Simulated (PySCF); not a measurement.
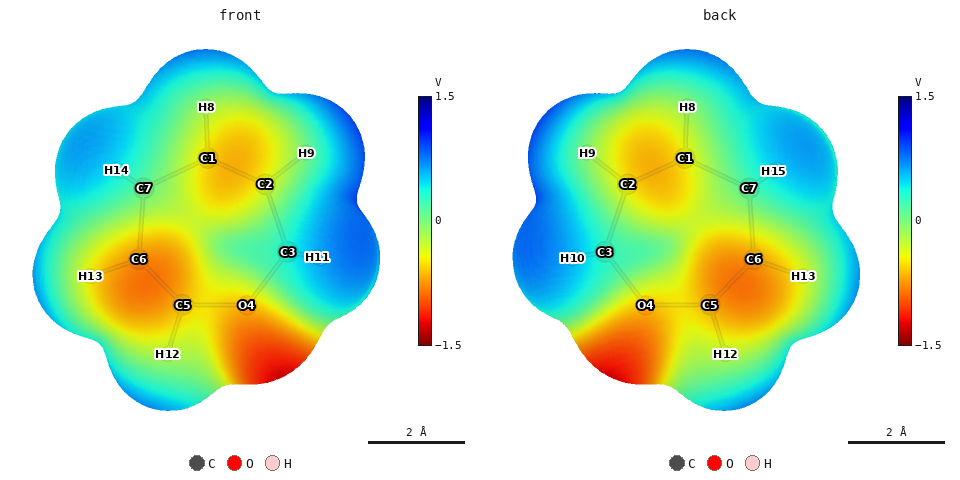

Figure 1: C6H8O. The electrostatic potential painted on the density surface at 0.002 e/bohr³, seen from the front and from behind; red is negative and blue positive.

Geometry: GFN2-xTB.

Computed with PySCF 2.14.0, PBE0/pcSseg-1, SCF density, gas phase, non-relativistic.

```yaml
atoms:
  - { symbol: C, position_ang: [-0.1562, -1.3602, 0.4226] }
  - { symbol: C, position_ang: [1.0820, -0.9032, 0.5020] }
  - { symbol: C, position_ang: [1.7053, 0.4146, 0.1804] }
  - { symbol: O, position_ang: [0.9949, 1.5269, -0.3212] }
  - { symbol: C, position_ang: [-0.3257, 1.5840, -0.5861] }
  - { symbol: C, position_ang: [-1.3373, 0.7322, -0.4922] }
  - { symbol: C, position_ang: [-1.4032, -0.6877, -0.0340] }
  - { symbol: H, position_ang: [-0.3232, -2.3859, 0.7322] }
  - { symbol: H, position_ang: [1.8447, -1.5813, 0.8697] }
  - { symbol: H, position_ang: [2.1985, 0.7714, 1.0989] }
  - { symbol: H, position_ang: [2.5058, 0.2230, -0.5523] }
  - { symbol: H, position_ang: [-0.5272, 2.5843, -0.9553] }
  - { symbol: H, position_ang: [-2.2986, 1.1211, -0.8002] }
  - { symbol: H, position_ang: [-1.8267, -1.2903, -0.8491] }
  - { symbol: H, position_ang: [-2.1332, -0.7490, 0.7847] }
```

### Describe the electrostatic potential map.

The most negative region (about −1.2 V) lies over O4, the most positive (about +0.9 V) over C3 and H9. O4 is a likely acceptor of a hydrogen bond.

### What dipole moment does the calculation give?

Its dipole moment is 1.18 D.

Timing: the PBE0/pcSseg-1 NMR shielding run behind this (15 atoms in its input) took 17 s (wall time) on one thread of Arm Neoverse V2, with a peak memory of 0.76 GiB. The host was shared with other jobs, which can slow a run.
